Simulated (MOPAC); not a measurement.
**C2H6GaN (SMILES CC#[N+][GaH3-]): PM6**

What is the adiabatic ionisation energy of C2H6GaN at PM6? 

The results are computed with MOPAC 23.2.5.

7 further runs of the same task are left out: 7 set aside as unsound or not needed.

## (1) The structure to begin with

C2H6GaN has 10 atoms, charge 0, and is taken as a singlet. SMILES: `CC#[N+][GaH3-]`. All atoms were displaced at random from a relaxed shape. The run starts from this shape.

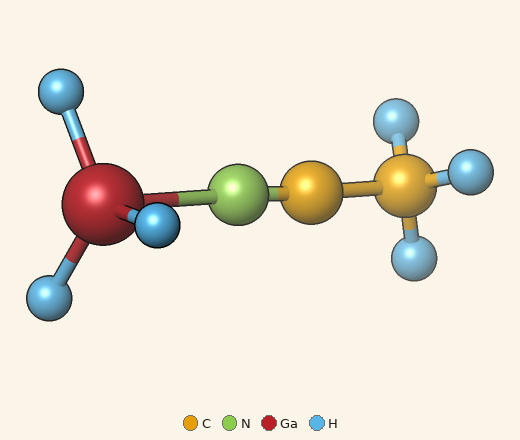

Viewed from a chosen angle; carbon amber, nitrogen green, gallium red, hydrogen blue.

## (2) A geometry optimisation at PM6

mol.mop

```
PRECISE GNORM=0.01 DISP BONDS CYCLES=300 PM6 AUX(PRECISION=6) T=10M THREADS=1

CC#[N+][GaH3-]
C     -1.050360 1     1.005197 1    -1.724448 1
C     -0.364637 1     0.336713 1    -0.616659 1
N      0.156263 1    -0.158577 1     0.273181 1
Ga     1.194035 1    -1.109006 1     1.887668 1
H     -1.994086 1     1.408102 1    -1.350747 1
H     -0.429432 1     1.811032 1    -2.089533 1
H     -1.233582 1     0.273250 1    -2.511433 1
H      0.837233 1    -2.609286 1     1.503242 1
H      0.361608 1    -0.438493 1     3.058641 1
H      2.628986 1    -0.581200 1     1.581258 1
```

On the command line:

```
$ mopac mol.mop
```

mol.out (excerpt; [...] marks lines left out):

```text
MOPAC v23.2.5
PM6 CALCULATION RESULTS
[...]
 *  GNORM      - EXIT WHEN GRADIENT NORM DROPS BELOW 0.010
[...]
           Empirical Formula: C2 H6 N Ga  =    10 atoms
      MOLECULAR POINT GROUP   :   C3
[...]
 CYCLE:     1 TIME:   0.000 TIME LEFT: 10.00M  GRAD.:    97.946 HEAT:  15.01946
[...]
 CYCLE:    32 TIME:   0.000 TIME LEFT: 10.00M  GRAD.:     0.010 HEAT:  5.314901
[...]
     SCF FIELD WAS ACHIEVED
[...]
                              SUM =          5.31490 KCAL/MOL = FINAL HEAT OF FORMATION
          TOTAL ENERGY            =       -565.90577 EV
          ELECTRONIC ENERGY       =      -1765.89980 EV
          CORE-CORE REPULSION     =       1199.99403 EV
          COSMO AREA              =        121.74 SQUARE ANGSTROMS
          COSMO VOLUME            =        100.61 CUBIC ANGSTROMS
          GRADIENT NORM           =          0.00991          =       0.00313 PER ATOM
          IONIZATION POTENTIAL    =         11.083314 EV
          HOMO LUMO ENERGIES (EV) =        -11.083  0.249
          NO. OF FILLED LEVELS    =         11
          MOLECULAR WEIGHT        =        113.8111         POINT GROUP:  C3
[...]
                             CARTESIAN COORDINATES
   1    C       -1.009768519     0.958813512    -1.646858333
   2    C       -0.330191982     0.318044931    -0.552787202
   3    N        0.212624895    -0.193890147     0.321200416
   4   Ga        1.134326768    -1.064331548     1.806665213
   5    H       -1.981846063     1.384593035    -1.329359907
   6    H       -0.409518602     1.788251697    -2.069634899
   7    H       -1.215355423     0.247952979    -2.471131232
   8    H        0.855160927    -2.503445934     1.509794961
   9    H        0.412242091    -0.472058217     2.974963188
  10    H        2.537553525    -0.597283209     1.583227809
           Empirical Formula: C2 H6 N Ga  =    10 atoms
[...]
              NET ATOMIC CHARGES AND DIPOLE CONTRIBUTIONS
  ATOM NO.   TYPE          CHARGE      No. of ELECS.   s-Pop       p-Pop
    1          C          -0.422043        4.4220     1.06896     3.35308
    2          C           0.076709        3.9233     1.11025     2.81304
    3          N           0.110888        4.8891     1.55923     3.32988
    4         Ga          -0.902799        3.9028     1.28376     2.61904
    5          H           0.198382        0.8016     0.80162
    6          H           0.198377        0.8016     0.80162
    7          H           0.198379        0.8016     0.80162
    8          H           0.180696        0.8193     0.81930
    9          H           0.180701        0.8193     0.81930
   10          H           0.180711        0.8193     0.81929
 DIPOLE           X         Y         Z       TOTAL
 POINT-CHG.    -3.014     2.844    -4.855     6.383
 HYBRID        -0.343     0.324    -0.552     0.726
 SUM           -3.357     3.168    -5.407     7.110
[...]
 * JOB ENDED NORMALLY *
[...]
```

Run time: 0.06 s. Hardware: 1 thread of Intel Xeon 6975P-C (Granite Rapids), shared host.

Step by step:

```
step  energy from the first frame kept (eV)  largest force (eV/Å)
   0                                 0.0000                2.0471
   2                                -0.2409                1.0356
   4                                -0.3672                1.6876
   6                                -0.4127                0.2748
   8                                -0.4190                0.1825
  10                                -0.4203                0.0537
  12                                -0.4207                0.0297
  14                                -0.4208                0.0083
  16                                -0.4208                0.0035
  18                                -0.4208                0.0030
  20                                -0.4208                0.0027
  22                                -0.4208                0.0039
  24                                -0.4208                0.0036
  26                                -0.4208                0.0017
  28                                -0.4208                0.0004
  30                                -0.4208                0.0004
  31                                -0.4208                0.0002
```

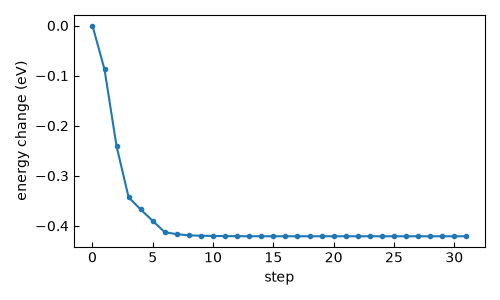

Energy along the run.

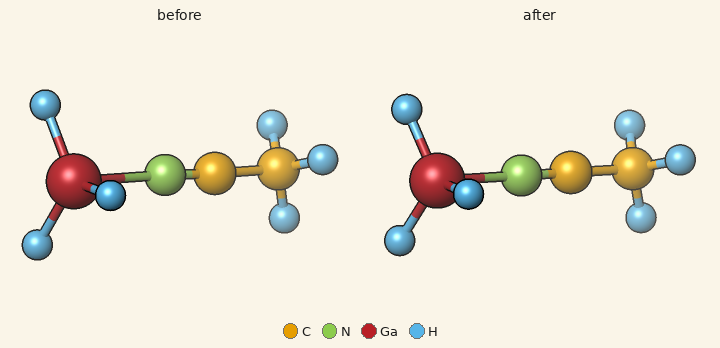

Before and after, at one scale.

After the run. Bond lengths: C1–C2 1.439 Å, C2–N3 1.149 Å, N3–Ga4 1.953 Å, C1–H5 1.108 Å, C1–H6 1.108 Å, C1–H7 1.108 Å, Ga4–H8 1.496 Å, Ga4–H9 1.496 Å, Ga4–H10 1.496 Å. Some angles: C1–C2–N3 180.0°, C2–N3–Ga4 180.0°, C2–C1–H5 111.6°, C2–C1–H6 111.6°, C2–C1–H7 111.6°, N3–Ga4–H8 100.9°, N3–Ga4–H9 100.9°, N3–Ga4–H10 101.0°, H5–C1–H6 107.3°, H5–C1–H7 107.3°.

## (3) The doublet cation: a geometry optimisation at PM6

mol.mop

```
CYCLES=300 UHF GNORM=0.05 DISP DOUBLET CHARGE=1 PM6 AUX(PRECISION=9) THREADS=1
C2H6GaN charge 1

C     -1.009769 +1     0.958814 +1    -1.646858 +1
C     -0.330192 +1     0.318045 +1    -0.552787 +1
N      0.212625 +1    -0.193890 +1     0.321200 +1
Ga     1.134327 +1    -1.064332 +1     1.806665 +1
H     -1.981846 +1     1.384593 +1    -1.329360 +1
H     -0.409519 +1     1.788252 +1    -2.069635 +1
H     -1.215355 +1     0.247953 +1    -2.471131 +1
H      0.855161 +1    -2.503446 +1     1.509795 +1
H      0.412242 +1    -0.472058 +1     2.974963 +1
H      2.537554 +1    -0.597283 +1     1.583228 +1
```

On the command line:

```
$ mopac mol.mop
```

mol.out:

```text
MOPAC v23.2.5
PM6 CALCULATION RESULTS

 *  PM6        - The PM6 Hamiltonian to be used
 *  DOUBLET    - SPIN STATE DEFINED AS A DOUBLET
 *  UHF        - UNRESTRICTED HARTREE-FOCK CALCULATION
 *
 *
 *
 *                 CHARGE ON SYSTEM = +1
 *
 *
 *
 *  THREADS=1  - MULTI-THREADING NOT USED
 *  CYCLES=    - DO A MAXIMUM OF 300 STEPS
 *  GNORM      - EXIT WHEN GRADIENT NORM DROPS BELOW 0.050
 *  AUX        - OUTPUT AUXILIARY INFORMATION
 *  DISP       - PRINT DISPERSION AND HYDROGEN BOND ENERGIES
CYCLES=300 UHF GNORM=0.05 DISP DOUBLET CHARGE=1 PM6 AUX(PRECISION=9) THREADS=1
 C2H6GaN charge 1

   ATOM   CHEMICAL          X               Y               Z
  NUMBER   SYMBOL      (ANGSTROMS)     (ANGSTROMS)     (ANGSTROMS)

     1       C         -1.00976900  *   0.95881400  *  -1.64685800  *
     2       C         -0.33019200  *   0.31804500  *  -0.55278700  *
     3       N          0.21262500  *  -0.19389000  *   0.32120000  *
     4      Ga          1.13432700  *  -1.06433200  *   1.80666500  *
     5       H         -1.98184600  *   1.38459300  *  -1.32936000  *
     6       H         -0.40951900  *   1.78825200  *  -2.06963500  *
     7       H         -1.21535500  *   0.24795300  *  -2.47113100  *
     8       H          0.85516100  *  -2.50344600  *   1.50979500  *
     9       H          0.41224200  *  -0.47205800  *   2.97496300  *
    10       H          2.53755400  *  -0.59728300  *   1.58322800  *

          CARTESIAN COORDINATES

    NO.       ATOM           X           Y           Z

     1         C         -1.0098      0.9588     -1.6469
     2         C         -0.3302      0.3180     -0.5528
     3         N          0.2126     -0.1939      0.3212
     4        Ga          1.1343     -1.0643      1.8067
     5         H         -1.9818      1.3846     -1.3294
     6         H         -0.4095      1.7883     -2.0696
     7         H         -1.2154      0.2480     -2.4711
     8         H          0.8552     -2.5034      1.5098
     9         H          0.4122     -0.4721      2.9750
    10         H          2.5376     -0.5973      1.5832

           Empirical Formula: C2 H6 N Ga  =    10 atoms

      MOLECULAR POINT GROUP   :   C3

 DOUBLET STATE CALCULATION

          UHF CALCULATION, NO. OF ALPHA ELECTRONS =   11
                           NO. OF BETA  ELECTRONS =   10

          Geometry optimization using EF

          DIAGONAL MATRIX USED AS START HESSIAN

 CYCLE:     1 TIME:   0.000 TIME LEFT:  2.00D  GRAD.:   122.574 HEAT:  251.7899
 CYCLE:     2 TIME:   0.000 TIME LEFT:  2.00D  GRAD.:   136.808 HEAT:  249.2717
 CYCLE:     3 TIME:   0.000 TIME LEFT:  2.00D  GRAD.:    64.488 HEAT:  244.5820
 CYCLE:     4 TIME:   0.008 TIME LEFT:  2.00D  GRAD.:    55.145 HEAT:  240.8353
 CYCLE:     5 TIME:   0.000 TIME LEFT:  2.00D  GRAD.:   105.203 HEAT:  238.2921
 CYCLE:     6 TIME:   0.000 TIME LEFT:  2.00D  GRAD.:    68.383 HEAT:  233.4777
 CYCLE:     7 TIME:   0.000 TIME LEFT:  2.00D  GRAD.:    48.706 HEAT:  231.7962
 CYCLE:     8 TIME:   0.000 TIME LEFT:  2.00D  GRAD.:    45.310 HEAT:  230.7389
 CYCLE:     9 TIME:   0.000 TIME LEFT:  2.00D  GRAD.:    19.373 HEAT:  230.2633
 CYCLE:    10 TIME:   0.008 TIME LEFT:  2.00D  GRAD.:    13.389 HEAT:  229.9742
[... 92 lines of further cycles ...]
 CYCLE:   103 TIME:   0.008 TIME LEFT:  2.00D  GRAD.:     0.082 HEAT:  184.3996
 CYCLE:   104 TIME:   0.000 TIME LEFT:  2.00D  GRAD.:     0.113 HEAT:  184.3995
 CYCLE:   105 TIME:   0.000 TIME LEFT:  2.00D  GRAD.:     0.100 HEAT:  184.3994
 CYCLE:   106 TIME:   0.000 TIME LEFT:  2.00D  GRAD.:     1.005 HEAT:  184.4007
 CYCLE:   107 TIME:   0.000 TIME LEFT:  2.00D  GRAD.:     0.105 HEAT:  184.3990
 CYCLE:   108 TIME:   0.000 TIME LEFT:  2.00D  GRAD.:     0.050 HEAT:  184.3989
 CYCLE:   109 TIME:   0.000 TIME LEFT:  2.00D  GRAD.:     0.293 HEAT:  184.3987
 CYCLE:   110 TIME:   0.000 TIME LEFT:  2.00D  GRAD.:     0.262 HEAT:  184.3986
 CYCLE:   111 TIME:   0.008 TIME LEFT:  2.00D  GRAD.:     0.124 HEAT:  184.3986
 CYCLE:   112 TIME:   0.000 TIME LEFT:  2.00D  GRAD.:     0.031 HEAT:  184.3985

     GRADIENT =  0.03128 IS LESS THAN CUTOFF =  0.05000

 -------------------------------------------------------------------------------
 CYCLES=300 UHF GNORM=0.05 DISP DOUBLET CHARGE=1 PM6 AUX(PRECISION=9) THREADS=1
 C2H6GaN charge 1

     GEOMETRY OPTIMISED USING EIGENVECTOR FOLLOWING (EF).
     SCF FIELD WAS ACHIEVED

                              PM6 CALCULATION

          FINAL HEAT OF FORMATION =        184.39853 KCAL/MOL =     771.52344 KJ/MOL

          TOTAL ENERGY            =     -12871.01353 KCAL/MOL = ELECTRONIC ENERGY + CORE-CORE REPULSION
          ENERGY OF ATOMS         =      13055.41206 KCAL/MOL
                              SUM =        184.39853 KCAL/MOL
          DISPERSION ENERGY       =          0.00000 KCAL/MOL
                              SUM =        184.39853 KCAL/MOL = FINAL HEAT OF FORMATION

          TOTAL ENERGY            =       -558.13997 EV
          ELECTRONIC ENERGY       =      -1731.13019 EV
          CORE-CORE REPULSION     =       1172.99022 EV
          COSMO AREA              =        128.16 SQUARE ANGSTROMS
          COSMO VOLUME            =        106.70 CUBIC ANGSTROMS

          GRADIENT NORM           =          0.03128          =       0.00989 PER ATOM
          IONIZATION POTENTIAL    =         13.993163 EV
          ALPHA SOMO LUMO (EV)    =        -13.993 -5.305
          BETA  SOMO LUMO (EV)    =        -17.815 -6.322
          NO. OF ALPHA ELECTRONS  =         11
          NO. OF BETA  ELECTRONS  =         10
          MOLECULAR WEIGHT        =        113.8111         POINT GROUP:  C1

          MOLECULAR DIMENSIONS (Angstroms)

            Atom       Atom       Distance
            H     8    H     5     6.25847
            H     9    H     7     4.17502
            H     6    H     7     1.58900

          SCF CALCULATIONS        =        126

          WALL-CLOCK TIME         =      0.148 SECONDS
          COMPUTATION TIME        =      0.130 SECONDS

   ATOM   CHEMICAL          X               Y               Z
  NUMBER   SYMBOL      (ANGSTROMS)     (ANGSTROMS)     (ANGSTROMS)

     1       C         -0.96759220  *   0.91886853  *  -1.71131520  *
     2       C         -0.36866139  *   0.33676186  *  -0.55673363  *
     3       N          0.10928490  *  -0.14887814  *   0.38237321  *
     4      Ga          1.08269776  *  -0.73487791  *   1.94189037  *
     5       H         -1.99810399  *   1.30317844  *  -1.51751070  *
     6       H         -0.38630891  *   1.78556184  *  -2.10932092  *
     7       H         -1.06442018  *   0.19950979  *  -2.55952695  *
     8       H          1.85435535  *  -2.75429788  *   1.28674919  *
     9       H          0.27546010  *  -1.25624570  *   3.10193045  *
    10       H          2.31914324  *  -2.26459574  *   0.87883058  *

                             CARTESIAN COORDINATES

   1    C       -0.967592204     0.918868532    -1.711315201
   2    C       -0.368661390     0.336761863    -0.556733635
   3    N        0.109284905    -0.148878144     0.382373213
   4   Ga        1.082697764    -0.734877905     1.941890366
   5    H       -1.998103987     1.303178438    -1.517510698
   6    H       -0.386308914     1.785561845    -2.109320917
   7    H       -1.064420183     0.199509787    -2.559526952
   8    H        1.854355353    -2.754297876     1.286749189
   9    H        0.275460096    -1.256245701     3.101930453
  10    H        2.319143235    -2.264595743     0.878830585

           Empirical Formula: C2 H6 N Ga  =    10 atoms

      MOLECULAR POINT GROUP   :   C1

          ALPHA EIGENVALUES
 -38.14012 -31.90362 -25.60286 -22.44096 -20.95573 -20.88153 -20.39367 -19.23529
 -18.07474 -17.93181 -13.99316  -5.30523  -4.45340  -4.40937  -3.78177  -1.87154
  -0.80114  -0.01614   0.31319   0.32310   1.29439   1.47860

           BETA EIGENVALUES
 -38.08866 -31.88222 -25.13425 -22.04244 -20.89543 -20.78688 -20.25884 -18.76155
 -17.98759 -17.81496  -6.32173  -5.08445  -4.23938  -3.98108  -3.52088  -1.79679
  -0.18470   0.19220   0.31599   0.33415   1.30260   1.54281

              NET ATOMIC CHARGES AND DIPOLE CONTRIBUTIONS

  ATOM NO.   TYPE          CHARGE      No. of ELECS.   s-Pop       p-Pop
    1          C          -0.505025        4.5050     1.07888     3.42615
    2          C           0.366834        3.6332     1.12137     2.51180
    3          N          -0.194424        5.1944     1.58170     3.61273
    4         Ga           0.294760        2.7052     1.46418     1.24106
    5          H           0.244525        0.7555     0.75548
    6          H           0.244633        0.7554     0.75537
    7          H           0.243878        0.7561     0.75612
    8          H           0.074316        0.9257     0.92568
    9          H           0.152024        0.8480     0.84798
   10          H           0.078478        0.9215     0.92152
 DIPOLE           X         Y         Z       TOTAL
 POINT-CHG.    -1.798     0.313    -3.393     3.853
 HYBRID        -0.155    -0.083    -0.550     0.578
 SUM           -1.953     0.230    -3.944     4.407

          ATOMIC ORBITAL ELECTRON POPULATIONS

     Atom    s        px        py        pz
    1  C   1.07888   1.19352   1.19469   1.03794
    2  C   1.12137   0.83358   0.80585   0.87237
    3  N   1.58170   1.20361   1.22625   1.18287
    4 Ga   1.46418   0.46938   0.23921   0.53247
    5  H   0.75548
    6  H   0.75537
    7  H   0.75612
    8  H   0.92568
    9  H   0.84798
   10  H   0.92152

                    (SZ)    =    0.500000
                    (S**2)  =    0.756173

          ATOMIC ORBITAL SPIN POPULATIONS

    Atom   Total    s     px     py     pz
         Atomic
    1  C  0.0031  0.000 -0.001  0.001  0.003
    2  C  0.0525  0.006  0.019  0.015  0.012
    3  N  0.0329  0.033 -0.016  0.004  0.012
    4 Ga  0.6983  0.308  0.293  0.068  0.029
    5  H  0.0002  0.000
    6  H  0.0031  0.003
    7  H -0.0005 -0.001
    8  H  0.0260  0.026
    9  H  0.1818  0.182
   10  H  0.0027  0.003

 *                    *
 * JOB ENDED NORMALLY *
 *                    *

 TOTAL JOB TIME:             0.15 SECONDS

 == MOPAC DONE ==
```

It took 0.18 s on 1 thread of Intel Xeon 6975P-C (Granite Rapids), shared host.

The path in brief:

```
step  energy from the first frame kept (eV)  largest force (eV/Å)
   0                                 0.0000                3.7281
   5                                -0.7941                1.6675
  10                                -0.9579                0.2287
  15                                -0.9924                0.2917
  20                                -1.1258                3.7328
  25                                -2.6954                2.0471
  30                                -2.8720                0.1665
  35                                -2.8861                0.1752
  40                                -2.9011                0.1199
  45                                -2.9090                0.2884
  50                                -2.9145                0.0860
  55                                -2.9155                0.0308
  60                                -2.9158                0.0283
  65                                -2.9160                0.0260
  70                                -2.9161                0.0264
  75                                -2.9161                0.0257
  80                                -2.9208                0.0834
  85                                -2.9216                0.2047
  90                                -2.9223                0.0311
  95                                -2.9223                0.0104
 100                                -2.9223                0.0013
 105                                -2.9223                0.0293
 110                                -2.9224                0.0037
 111                                -2.9224                0.0009
```

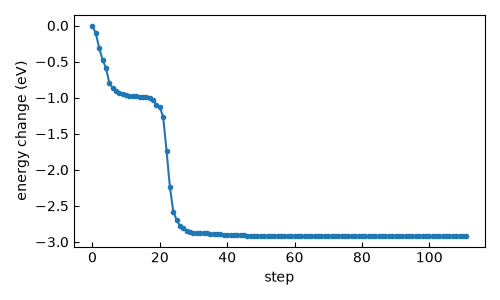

Energy along the run.

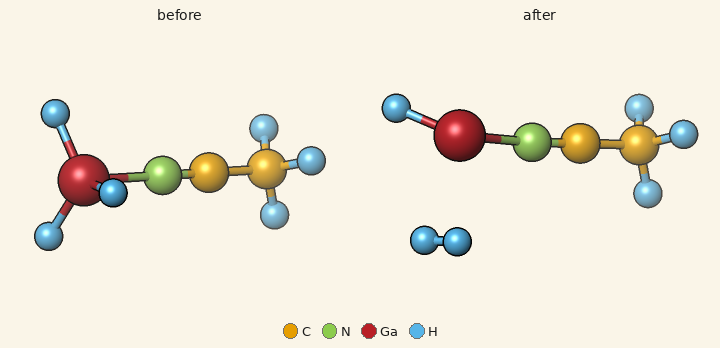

Before and after, at one scale.

After the run. Bond lengths: C1–C2 1.425 Å, C2–N3 1.160 Å, N3–Ga4 1.930 Å, C1–H5 1.117 Å, C1–H6 1.117 Å, C1–H7 1.116 Å, Ga4–H9 1.506 Å, H8–H10 0.789 Å. Angles: C1–C2–N3 179.2°, C2–N3–Ga4 171.5°, C2–C1–H5 112.8°, C2–C1–H6 112.8°, C2–C1–H7 112.9°, N3–Ga4–H9 117.2°, H5–C1–H6 106.0°, H5–C1–H7 105.9°, H6–C1–H7 105.9°.

## (4) What came out

Level: PM6.

| quantity | value |
| --- | --- |
| run 1, PM6: total energy at the end | -20.79665 Eh |
| run 1, PM6: dipole moment | 7.11 D |
| run 1, PM6: HOMO energy | -11.08 eV |
| run 1, PM6: LUMO energy | 0.25 eV |
| run 1, PM6: HOMO–LUMO gap | 11.33 eV |
| run 1, PM6: heat of formation | 5.3 kcal/mol |
| doublet cation: total energy at the end | -20.51127 Eh |
| doublet cation: HOMO energy (over α and β) | -13.99 eV |
| doublet cation: LUMO energy (over α and β) | -6.32 eV |
| doublet cation: heat of formation | 184.4 kcal/mol |
| doublet cation: ⟨S²⟩ | 0.756 |
| adiabatic ionisation energy (to the doublet cation, no zero-point term) | 7.766 eV |

In words: The adiabatic ionisation energy (to the doublet cation, no zero-point term) is 7.77 eV (749 kJ/mol). The second species lost a bond as it relaxed, so this leads to another structure. The optimisation (run 1, PM6) took 31 steps and changed the energy by -0.421 eV. The optimisation (doublet cation) took 111 steps and changed the energy by -2.922 eV. Bonds broke or formed on the way.
